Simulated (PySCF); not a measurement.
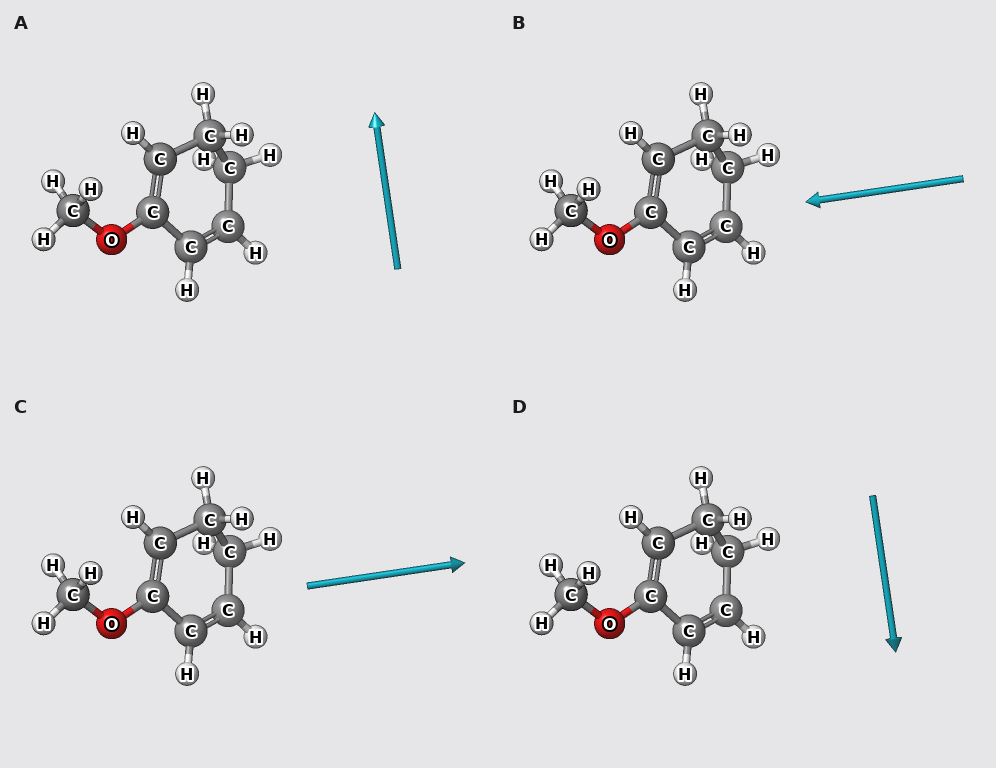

The same molecule four times, each with an arrow. Computed geometry: PBE0-D3(BJ)/def2-SVP optimisation. No frequency run is at hand to confirm it as a minimum. Level of theory: B3LYP/def2-SVPD in chloroform (IEF-PCM) (PySCF 2.14.0).

Question: Which arrow points along the dipole moment, from the negative to the positive end?

Answer: A. The dipole moment is 1.28 D.

The TDDFT B3LYP/def2-SVPD run behind this (18 atoms in its input) took 40 s of wall time on one thread of Arm Neoverse V2, with a peak memory of 1.1 GiB. The host was shared with other jobs, which can slow a run.
